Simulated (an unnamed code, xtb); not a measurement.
Ligand exchange: C3H5Cl + MgHCl → C3H6 + MgCl2

Species: C3H5Cl `C/C=C/Cl`, singlet; MgHCl `[MgH][Cl]`, singlet; C3H6 (propene) `C=CC`, singlet; MgCl2 `[Cl][Mg][Cl]`, singlet. The partners trade Cl for H: C–Cl and Mg–H bonds give way to C–H and Mg–Cl.

Shapes, held fixed at every level: PBE0-D4/def2-TZVP. Programs: unnamed code, xtb 6.7.1. The zero-point and thermal change to 298 K, harmonic and unscaled (PBE0-D4/def2-TZVP), is +13.2 kJ/mol.

| level | kind | ΔH(298 K) (kJ/mol) | less CCSD(T)/def2-TZVPP |
| --- | --- | --- | --- |
| GFN0-xTB | semi-empirical | -48.5 | +184.8 |
| HF/def2-SVP | Hartree–Fock | -269.1 | -35.8 |
| PBE-D4/def2-TZVPP | GGA | -216.2 | +17.1 |
| B2PLYP/def2-TZVPP | double hybrid | -236.8 | -3.5 |
| MP2/def2-SVP | perturbation theory | -249.1 | -15.8 |
| CCSD(T)/def2-SVP | coupled cluster or CI | -244.0 | -10.7 |
| CCSD/def2-SVP | coupled cluster or CI | -247.7 | -14.4 |
| CCSD/def2-TZVPP | coupled cluster or CI | -238.0 | -4.7 |
| CCSD(T)/def2-TZVPP | coupled cluster or CI | -233.3 | 0.0 |

The highest level, CCSD(T)/def2-TZVPP, gives ΔH(298 K) = -233.3 kJ/mol; the levels span -269.1 to -48.5. GFN0-xTB strays far from the other rows. The column of differences is taken from that level and isn't an error. No measured value is set beside it here. Correlated rows may include outer-core shells of Mg, which these sets cover unevenly.

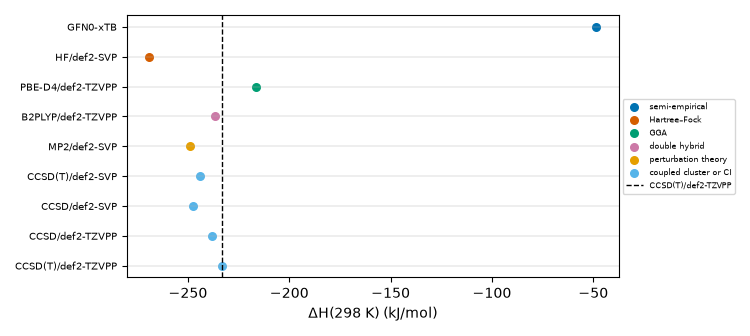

The values of the table, level by level.

Time and hardware: various AMD EPYC and Intel Xeon processors (where recorded). For example: PBE0-D4/def2-TZVP vibrational analysis in the unnamed code (4 runs, 3 to 9 atoms), 3.8 to 46 s each on 2 to 4 threads. The times give a sense of scale. Some hosts were shared, and the unnamed code was a development build.
